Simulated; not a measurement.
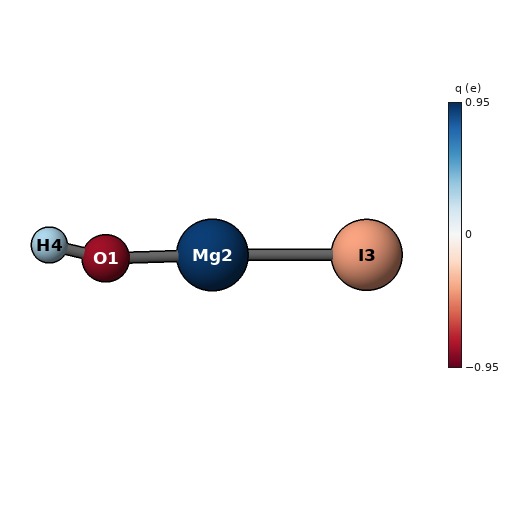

Atoms are coloured by their Mulliken charges. The computed structure is the end point of a PBE0-D4/def2-TZVP optimisation. No frequency run is at hand to confirm it as a minimum. Level of theory: RKS PBE0-D4/def2-TZVP, core potentials on I.

Which atom carries the highest charge (most positive or least negative)?

Answer. Mg2 (0.90 e).

And the lowest?

Answer. O1 (−0.82 e).

List the Mulliken charges.

```csv
atom,value (e)
O1,−0.82
Mg2,0.90
I3,−0.40
H4,0.31
```

Mulliken values depend strongly on the basis set and can even reverse the polarity of a bond.

Time and hardware: a run of the PBE0-D4/def2-TZVP relaxation behind this (4 atoms in its input) took 27 s (wall time) on 2 threads of Intel Xeon Platinum 8259CL. The host was shared with other jobs. The program was a development build.
